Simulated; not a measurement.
# Ge4I: a trial structure relaxed

Where does this trial cell of Ge4I go when cell and atoms are let free?

Program: an electronic-structure code. Level of theory: DFT PBE, scalar-relativistic, plane waves, PAW. These are calculated values, not measurements.

**1. The structure to begin with**

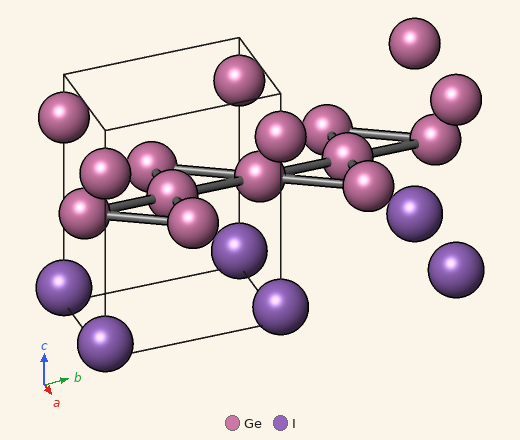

Start, viewed slightly off an axis; germanium pink, iodine purple. 1×2×1 cells are drawn. Atoms on the faces are drawn again on the opposite ones.

As a file:

```
Ge I
1.0
     4.70026    0.00000    0.00000
    -2.35013    4.07055    0.00000
     0.00000    0.00000    4.80452
Ge I
4 1
Direct
  0.50000 0.00000 0.51318
  0.00000 0.50000 0.51318
  0.50000 0.50000 0.51318
  0.00000 0.00000 0.81113
  0.00000 0.00000 0.06425
```

A structure generator made this guess: random cell by space group and Wyckoff sites (P6mm, No. 183). The dimensions are guesses.

**2. The guess as it stands, on a coarse mesh**

Input file input.yaml:

```yaml
crystal:
  lattice:
    - [4.70026482, 0.0, 0.0]
    - [-2.35013241, 4.07054874, 0.0]
    - [0.0, 0.0, 4.80452461]
  atoms:
    - { symbol: Ge, position: [0.5, 0.0, 0.51318313] }
    - { symbol: Ge, position: [0.0, 0.5, 0.51318313] }
    - { symbol: Ge, position: [0.5, 0.5, 0.51318313] }
    - { symbol: Ge, position: [0.0, 0.0, 0.81112808] }
    - { symbol: I, position: [0.0, 0.0, 0.06424964] }
basis:
  ecutwfc: 420
kpoints:
  mp_grid: { grid: [6, 6, 4] }
hamiltonian:
  xc: pbe
scf:
  occupations: { method: gaussian, width: 0.1 }
  lower_state_search: "off"
output:
  forces: true
  stress: true
  eigenvalues: true
```

The run is started by

```console
$ dft run input.yaml --threads 1 --pin off --max-ram 2560MiB --backend cpu --events-out ev --progress --plain --runs-dir out
```

The log of the run, cut to the lines that bear on the results:

```text
[...]
SCF converged after 11 iterations
Free energy (F): -24606.007654 eV
[...]
E sigma→0 (E₀):  -24606.002768 eV
Entropy (-TS):   -0.009772 eV (-1.954 meV/atom)
Fermi energy:    13.680724 eV
[...]
--- Forces (eV/Å), atoms counted from 1 ---
  atom   1  Ge    -0.00000000     0.00000000    -0.18437952
  atom   2  Ge     0.00000000     0.00000000    -0.18437952
  atom   3  Ge     0.00000000    -0.00000000    -0.18437952
  atom   4  Ge     0.00000000     0.00000000  -349.01337411
  atom   5  I      0.00000000     0.00000000   349.56670595
[...]
--- Stress (GPa, compression-positive) ---
       38.325255      -0.000000       0.000000
        0.000000      38.325255       0.000000
        0.000000       0.000000     760.159126
  P = ⅓ Tr σ = 278.9365 GPa (2789.365 kbar)
--- Band table (eV; the first three rows and the last of 21) ---
[...]
```

It took 16 s on 1 thread of Arm Neoverse V2, shared host; peak memory 0.42 GiB.

The probe gives pressure 278.9 GPa, largest force 349.57 eV/Å, gap on this mesh none (metal). A guess like this is first relaxed loosely on the coarse mesh.

**3. Rough relaxation on the coarse mesh**

Edit input.yaml of step 2 so:

```diff
@@ -24 +24,6 @@
   eigenvalues: true
+relax:
+  adjacent_minimum: "off"
+  f_tol: 0.04
+  max_steps: 70
+  cell: { stress_tol: 0.4 }
```

The run is started by

```console
$ dft run input.yaml --threads 1 --pin off --max-ram 2560MiB --backend cpu --events-out ev --progress --plain --runs-dir out
```

The log of the run:

```text
Warning: RAYON_NUM_THREADS=1 ignored (pool sized by the plan → 1); use --threads N
Engine: dft, aarch64-unknown-linux-gnu
Pseudopotentials: kind: paw
Pseudopotential: Ge, paw, valence charge 14, recommended cutoff 420 eV (normal), Ge.paw
Pseudopotential: I, paw, valence charge 17, recommended cutoff 420 eV (normal), I.paw
Functional definition: PBE
  parameter kappa = 0.804
  parameter beta = 0.06672455060314922
  exchange = pbe_x(kappa = kappa, mu = beta*pi^2/3)
  correlation = pbe_c(beta = beta)
Crystal: 5 atoms, lattice volume = 91.923 Å³
Basis set: ecut = 420 eV, 1799 PW (Γ), exchange–correlation on 64×64×72 points (8 copies of the dense FFT grid, shifted against one another)
Bands: 44, of which v1, the nominal top of the filled ones, is band 37 counted from 1 (36 counted from 0)
Symmetry: 12 space group operations
Space group: P6mm (ITA 183), of the structure as read, at distance tolerance 4.5e-5 Å
k-points: 21 of 144 (time reversal used)
Non-local potential: Ge, projectors of the file, l = 0: 2, l = 1: 2, l = 2: 3, l = 3: 1
Non-local potential: I, projectors of the file, l = 0: 2, l = 1: 2, l = 2: 2, l = 3: 2
PAW form: soft (Blöchl's): semilocal exchange-correlation on the pseudo side does not see the compensation charge
PAW one-centre angular grid: Ge, 590 points (default); XC on 64 Gauss nodes
PAW one-centre angular grid: I, 590 points (default); XC on 64 Gauss nodes
Initial density: superposition of atomic densities (neutral atoms: chi_scale 0, normalization atom), corrected by the library's trained network
Initial wavefunctions: pseudopotential atomic-orbital guess
Functional: x = pbe(κ = 0.804, μ = 0.2195149727645171), c = pbe(β = 0.06672455060314922)
SCF iter   1: F=—  HF=-24670.012974 eV  |F-HF|=—  |Δ(HF+E_count)|=         —  Δρ=4.55e-1  dr2=1.57e2  ethr=1.77e-3  ⟨swp⟩=9.9  Hψ=5409  notcnv=0  defer=7
preconditioner: auto → LDOS  [metal: Δε(μ)=0.051 eV  Ē_g=23.750 eV  σ=0.100 eV  W_gap=0.28  n_scr=22 (ndim 8)  ℏωp=30.7 eV  f_vac=0.252  D(μ)=1.08/eV (n_scr^D=2)  β→1.0]
SCF iter   2: F=—  HF=-24627.504223 eV  |F-HF|=—  |Δ(HF+E_count)|=    4.25e1  Δρ=1.72e-1  dr2=6.36e1  ethr=1.77e-3  ⟨swp⟩=8.2  Hψ=5281  notcnv=0  defer=54
SCF iter   3: F=—  HF=-24605.895406 eV  |F-HF|=—  |Δ(HF+E_count)|=    2.16e1  Δρ=4.81e-2  dr2=1.80e0  ethr=1.77e-3  ⟨swp⟩=6.6  Hψ=3421  notcnv=0  defer=43
SCF iter   4: F=—  HF=-24606.380298 eV  |F-HF|=—  |Δ(HF+E_count)|=   4.85e-1  Δρ=2.43e-2  dr2=6.38e-1  ethr=1.77e-3  ⟨swp⟩=4.0  Hψ=2719  notcnv=0  defer=42
SCF iter   5: F=—  HF=-24606.020220 eV  |F-HF|=—  |Δ(HF+E_count)|=   3.60e-1  Δρ=7.03e-3  dr2=6.06e-2  ethr=8.73e-4  ⟨swp⟩=3.6  Hψ=1819  notcnv=0  defer=40
SCF iter   6: F=—  HF=-24606.007033 eV  |F-HF|=—  |Δ(HF+E_count)|=   1.32e-2  Δρ=1.89e-3  dr2=2.31e-3  ethr=8.30e-5  ⟨swp⟩=2.0  Hψ=1792  notcnv=0  defer=40
SCF iter   7: F=—  HF=-24606.007622 eV  |F-HF|=—  |Δ(HF+E_count)|=   5.89e-4  Δρ=5.30e-4  dr2=1.86e-4  ethr=3.16e-6  ⟨swp⟩=2.0  Hψ=1659  notcnv=0  defer=40
SCF iter   8: F=—  HF=-24606.007729 eV  |F-HF|=—  |Δ(HF+E_count)|=   1.07e-4  Δρ=1.49e-4  dr2=1.80e-5  ethr=2.55e-7  ⟨swp⟩=2.4  Hψ=1648  notcnv=0  defer=40
SCF iter   9: F=—  HF=-24606.007653 eV  |F-HF|=—  |Δ(HF+E_count)|=   7.69e-5  Δρ=5.20e-5  dr2=2.36e-6  ethr=2.47e-8  ⟨swp⟩=2.0  Hψ=1724  notcnv=0  defer=40
SCF iter  10: F=—  HF=-24606.007654 eV  |F-HF|=—  |Δ(HF+E_count)|=   9.45e-7  Δρ=1.49e-5  dr2=2.29e-7  ethr=3.24e-9  ⟨swp⟩=2.0  Hψ=1689  notcnv=0  defer=40
SCF iter  11: F=-24606.007654 eV  HF=-24606.007654 eV  |F-HF|=1.06e-9  |Δ(HF+E_count)|=   1.44e-7  Δρ=4.78e-6  dr2=1.69e-8  ethr=1.37e-10  ⟨swp⟩=16.1  Hψ=5838  notcnv=0
SCF 1 converged in 11 iterations: F = -24606.007654 eV  dr2 = 1.69e-8
relax step   1: F+E_penalty+E_count = -24606.00765369 eV  Δ(F+E_penalty+E_count) = +0.000e0 eV  max|allowed force component| = 3.496e2 eV/Å  Δτ_max = 0.0000 Å  P = +278.937 GPa  Ω = 91.923 Å³  (11 SCF iters, dr2 threshold 1.00e-7 eV, accepted)
[... from here on, the SCF cycles and remarks between the steps are left out ...]
relax step   2: F+E_penalty+E_count = -24670.25815431 eV  Δ(F+E_penalty+E_count) = -6.425e1 eV  max|allowed force component| = 6.160e1 eV/Å  Δτ_max = 0.1950 Å  P = +96.139 GPa  Ω = 93.199 Å³  energy of the carried Pulay correction = -1.065e-2 eV  (7 SCF iters, dr2 threshold 5.00e-7 eV, accepted)
relax step   3: F+E_penalty+E_count = -24677.11508200 eV  Δ(F+E_penalty+E_count) = -6.857e0 eV  max|allowed force component| = 4.072e1 eV/Å  Δτ_max = 0.0369 Å  P = +68.779 GPa  Ω = 99.673 Å³  energy of the carried Pulay correction = -6.249e-2 eV  (7 SCF iters, dr2 threshold 5.00e-7 eV, accepted)
relax step   4: F+E_penalty+E_count = -24684.88303389 eV  Δ(F+E_penalty+E_count) = -7.768e0 eV  max|allowed force component| = 1.700e1 eV/Å  Δτ_max = 0.0947 Å  P = +36.598 GPa  Ω = 110.783 Å³  energy of the carried Pulay correction = -1.438e-1 eV  (7 SCF iters, dr2 threshold 5.00e-7 eV, accepted)
relax step   5: F+E_penalty+E_count = -24688.32710076 eV  Δ(F+E_penalty+E_count) = -3.444e0 eV  max|allowed force component| = 7.531e0 eV/Å  Δτ_max = 0.0906 Å  P = +17.935 GPa  Ω = 124.227 Å³  energy of the carried Pulay correction = -2.312e-1 eV  (7 SCF iters, dr2 threshold 5.00e-7 eV, accepted)
relax step   6: F+E_penalty+E_count = -24689.79807581 eV  Δ(F+E_penalty+E_count) = -1.471e0 eV  max|allowed force component| = 3.219e0 eV/Å  Δτ_max = 0.0753 Å  P = +5.659 GPa  Ω = 139.051 Å³  energy of the carried Pulay correction = -3.160e-1 eV  (8 SCF iters, dr2 threshold 5.00e-7 eV, accepted)
relax step   7: F+E_penalty+E_count = -24690.17334778 eV  Δ(F+E_penalty+E_count) = -3.753e-1 eV  max|allowed force component| = 8.863e-1 eV/Å  Δτ_max = 0.1064 Å  P = +1.075 GPa  Ω = 144.513 Å³  energy of the carried Pulay correction = -3.446e-1 eV  (7 SCF iters, dr2 threshold 5.00e-7 eV, accepted)
relax step   8: F+E_penalty+E_count = -24690.18859295 eV  Δ(F+E_penalty+E_count) = -1.525e-2 eV  max|allowed force component| = 3.962e-1 eV/Å  Δτ_max = 0.0706 Å  P = -0.989 GPa  Ω = 147.908 Å³  energy of the carried Pulay correction = -3.618e-1 eV  (6 SCF iters, dr2 threshold 5.00e-7 eV, accepted)
relax step   9: F+E_penalty+E_count = -24690.20466699 eV  Δ(F+E_penalty+E_count) = -1.607e-2 eV  max|allowed force component| = 1.402e-1 eV/Å  Δτ_max = 0.0706 Å  P = +0.688 GPa  Ω = 144.994 Å³  energy of the carried Pulay correction = -3.471e-1 eV  (6 SCF iters, dr2 threshold 5.00e-7 eV, accepted)
relax step  10: F+E_penalty+E_count = -24690.21653107 eV  Δ(F+E_penalty+E_count) = -1.186e-2 eV  max|allowed force component| = 8.942e-2 eV/Å  Δτ_max = 0.0471 Å  P = +0.029 GPa  Ω = 146.087 Å³  energy of the carried Pulay correction = -3.526e-1 eV  (6 SCF iters, dr2 threshold 5.00e-7 eV, accepted)
relax step  11: F+E_penalty+E_count = -24690.21706226 eV  Δ(F+E_penalty+E_count) = -5.312e-4 eV  max|allowed force component| = 2.016e-3 eV/Å  Δτ_max = 0.0093 Å  P = -0.012 GPa  Ω = 146.124 Å³  energy of the carried Pulay correction = -3.528e-1 eV  (5 SCF iters, dr2 threshold 5.00e-7 eV, accepted)
relax step  12: F+E_penalty+E_count = -24690.63210345 eV  Δ(F+E_penalty+E_count) = -4.150e-1 eV  max|allowed force component| = 1.805e-2 eV/Å  Δτ_max = 0.0000 Å  P = +3.906 GPa  Ω = 146.124 Å³  stress off target by 5.68e0 GPa  SCF on the basis re-selected at this cell (its energy is not comparable with the rows above)  (9 SCF iters)
relax step  13: F+E_penalty+E_count = -24690.81282112 eV  Δ(F+E_penalty+E_count) = -1.807e-1 eV  max|allowed force component| = 2.100e-1 eV/Å  Δτ_max = 0.0169 Å  P = +2.109 GPa  Ω = 153.503 Å³  energy of the carried Pulay correction = -1.066e-3 eV  (7 SCF iters, dr2 threshold 5.00e-7 eV, accepted)
relax step  14: F+E_penalty+E_count = -24690.91266707 eV  Δ(F+E_penalty+E_count) = -9.985e-2 eV  max|allowed force component| = 1.990e-1 eV/Å  Δτ_max = 0.0393 Å  P = +0.497 GPa  Ω = 162.011 Å³  energy of the carried Pulay correction = -2.418e-3 eV  (7 SCF iters, dr2 threshold 5.00e-7 eV, accepted)
relax step  15: F+E_penalty+E_count = -24690.94993511 eV  Δ(F+E_penalty+E_count) = -3.727e-2 eV  max|allowed force component| = 4.233e-2 eV/Å  Δτ_max = 0.0550 Å  P = -0.120 GPa  Ω = 167.576 Å³  energy of the carried Pulay correction = -3.400e-3 eV  (6 SCF iters, dr2 threshold 5.00e-7 eV, accepted)
relax step  16: F+E_penalty+E_count = -24690.95521043 eV  Δ(F+E_penalty+E_count) = -5.275e-3 eV  max|allowed force component| = 1.643e-2 eV/Å  Δτ_max = 0.0214 Å  P = -0.110 GPa  Ω = 168.087 Å³  energy of the carried Pulay correction = -3.510e-3 eV  (6 SCF iters, dr2 threshold 1.12e-7 eV, accepted)
relax step  17: F+E_penalty+E_count = -24690.97408650 eV  Δ(F+E_penalty+E_count) = -1.888e-2 eV  max|allowed force component| = 1.857e-2 eV/Å  Δτ_max = 0.0000 Å  P = +0.100 GPa  Ω = 168.087 Å³  stress off target by 4.69e-1 GPa  SCF on the basis re-selected at this cell (its energy is not comparable with the rows above)  (8 SCF iters)
relax step  18: F+E_penalty+E_count = -24690.98029693 eV  Δ(F+E_penalty+E_count) = -6.210e-3 eV  max|allowed force component| = 1.404e-2 eV/Å  Δτ_max = 0.0188 Å  P = +0.018 GPa  Ω = 170.075 Å³  energy of the carried Pulay correction = -2.612e-4 eV  (5 SCF iters, dr2 threshold 5.00e-7 eV, accepted)
relax step  19: F+E_penalty+E_count = -24690.98053051 eV  Δ(F+E_penalty+E_count) = -2.336e-4 eV  max|allowed force component| = 1.416e-2 eV/Å  Δτ_max = 0.0000 Å  P = +0.015 GPa  Ω = 170.075 Å³  stress off target by 9.83e-2 GPa  SCF on the basis re-selected at this cell (its energy is not comparable with the rows above)  (6 SCF iters)
basis re-selected at this cell: Δ(F+E_penalty+E_count) = -2.336e-4 eV, ΔP = -0.003 GPa vs the last step (what re-selecting the basis moved, of the pressure what is left beyond the Pulay correction that the steps carried, after the strain that the cell walked since its last selection, with what the two solves' SCF thresholds leave and, on support functions, any second-order correction that the steps lacked; it is no measure of the basis error at this ecutwfc). This SCF's stress stands 9.83e-2 GPa from its target on what of the cell is left free (relax.cell.stress_tol is 4.00e-1 GPa) and its largest allowed force component is 1.42e-2 eV/Å (relax.f_tol is 4.00e-2 eV/Å): within both
SCF converged after 6 iterations
Free energy (F): -24690.980531 eV
Harris-Foulkes:  -24690.980531 eV  (|F-HF|=3.43e-9)
Internal energy: -24690.970272 eV  (E = F + TS)
E sigma→0 (E₀):  -24690.975401 eV
Entropy (-TS):   -0.010259 eV (-2.052 meV/atom)
Fermi energy:    4.920578 eV
--- Per-component energies (eV) ---
  E_band       = -1198.655210
  E_kinetic    = 625.370475
  E_local      = -14328.368102  (includes V_loc(G=0)·N_el)
  E_nonlocal   = 1567.958313
  E_hartree    = 6477.936070
  E_xc         = -427.127840
  E_vxc        = -381.847471  (∫ρ·V_xc dr)
  E_paw        = -12878.993393  (= ΣΔE_a)
  E_vpaw       = -1637.642542  (= ΣTr[D̂ρ^β])
  E_aug_tail   = 0.001239  (compensation charges beyond the density's cutoff)
  E_ewald      = -5727.747034
  E_smearing   = -0.010259  (= −TS)
  E_closure    = 0.000000  (closes the sum)
  Σ components = -24690.980531   (vs F -24690.980531, Δ=0.00e0)
--- Forces (eV/Å), atoms counted from 1 ---
  atom   1  Ge    -0.00000000    -0.00000000    -0.00083814
  atom   2  Ge     0.00000000     0.00000000    -0.00083814
  atom   3  Ge     0.00000000    -0.00000000    -0.00083814
  atom   4  Ge     0.00000000     0.00000000     0.01416365
  atom   5  I      0.00000000    -0.00000000    -0.01164057
  max |Σ_I F_I| component: 8.64e-6 eV/Å
--- Stress (GPa, compression-positive) ---
       -0.026710      -0.000000       0.000000
       -0.000000      -0.026710       0.000000
        0.000000       0.000000       0.098304
  P = ⅓ Tr σ = 0.0150 GPa (0.150 kbar)
--- Band table (eV; the first three rows and the last of 21) ---
  k-point 0: bands = ["-40.0542", "-39.9995", "-39.9995", "-39.8498", "-39.8498", "-19.9651", "-19.9344", "-19.9344", "-19.8805", "-19.8725", "-19.8685", "-19.8685", "-19.8542", "-19.8511", "-19.8511", "-19.8361", "-19.8361", "-19.7952", "-19.7874", "-19.7874", "-19.7781", "-19.7781", "-19.7280", "-19.7280", "-19.6797", "-7.7874", "-6.5032", "-2.2862", "-0.7457", "-0.7457", "0.2707", "1.1075", "1.1075", "1.7593", "3.3133", "3.3133", "3.5881", "7.0267", "7.0267", "7.4381", "7.4381", "7.5586", "9.0571", "10.8541"]
[... 3 lines left out ...]
--- Relaxed structure (16 steps of the walk, 16 accepted, 3 SCFs on fresh bases) ---
  F+E_penalty+E_count = -24690.98053051 eV   max|allowed force component| = 1.416e-2 eV/Å   (the final SCF, on the basis selected at the relaxed cell)
  cell:  # Å, volume = 170.0754 Å³
    - [5.402858542572698, -8.023199073146803e-34, 2.540679706496488e-33]
    - [-2.701429271286349, 4.679012750921724, -1.7335594677125703e-33]
    - [1.821024917540303e-49, 8.201167140066896e-34, 6.727655147438456]
  atoms:
    - { symbol: Ge, position: [0.5, -1.412513084358892e-34, 0.5333740949060317] }
    - { symbol: Ge, position: [-4.674372921557625e-35, 0.5, 0.5333740949060317] }
    - { symbol: Ge, position: [0.5, 0.5, 0.5333740949060317] }
    - { symbol: Ge, position: [1.0826608046401373e-34, -1.5702256408818666e-34, 0.7061966344953376] }
    - { symbol: I, position: [-2.7923905216282986e-34, 3.757501659159871e-34, 0.10860819078656718] }
```

Wall time 3.9 min (1 thread of Arm Neoverse V2, shared host); peak memory 0.51 GiB.

The steps of the relaxation:

```csv
step,E - E(step 1) (eV/cell),largest force component (eV/Å),pressure (GPa),volume (Å³)
1,0.0000,349.5667,278.94,91.92
2,-64.2505,61.5994,96.14,93.20
3,-71.1074,40.7237,68.78,99.67
4,-78.8754,16.9993,36.60,110.78
5,-82.3194,7.5315,17.93,124.23
6,-83.7904,3.2186,5.66,139.05
7,-84.1657,0.8863,1.07,144.51
8,-84.1809,0.3962,-0.99,147.91
9,-84.1970,0.1402,0.69,144.99
10,-84.2089,0.0894,0.03,146.09
11,-84.2094,0.0020,-0.01,146.12
12,-84.6244,0.0180,3.91,146.12
13,-84.8052,0.2100,2.11,153.50
14,-84.9050,0.1990,0.50,162.01
15,-84.9423,0.0423,-0.12,167.58
16,-84.9476,0.0164,-0.11,168.09
17,-84.9664,0.0186,0.10,168.09
18,-84.9726,0.0140,0.02,170.08
19,-84.9729,0.0142,0.01,170.08
```

Step 1 is the start. Steps 12, 17, 19 each repeat the geometry before them on a plane-wave basis chosen anew, so the energy can jump there without any move.

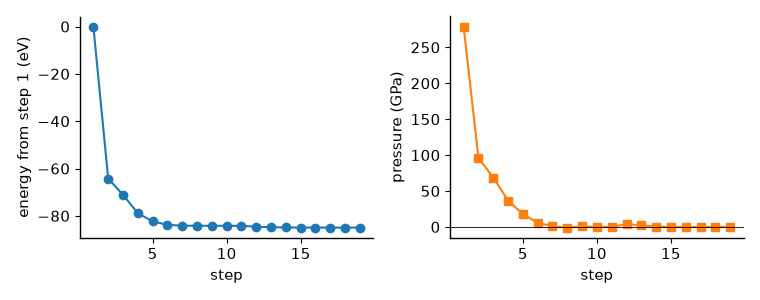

Energy and pressure along the relaxation.

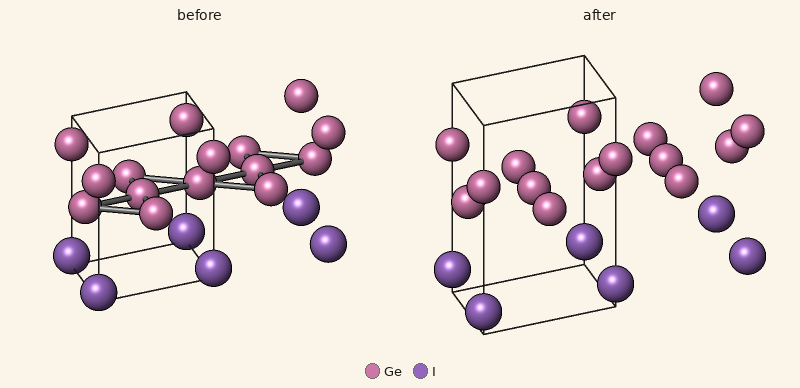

The structure before (left) and after (right) the relaxation, drawn at the same scale.

|  | before | after | change |
| --- | --- | --- | --- |
| a (Å) | 4.700 | 5.403 | +14.9 % |
| b (Å) | 4.700 | 5.403 | +14.9 % |
| c (Å) | 4.805 | 6.728 | +40.0 % |
| volume (Å³/atom) | 18.38 | 34.02 | +85.0 % |
| shortest distance (Å) | 1.216 | 2.701 | +122.1 % |
| space group (0.01 Å) | P6mm | P6mm | same |

The end holds layers, chains or molecules that no bond joins, and this functional has no dispersion term, so the space between them comes out too large.

Forces and stress were held to the start's 12 operations: a distortion of lower symmetry was not tested.

(Continued in part 2 of 2.)
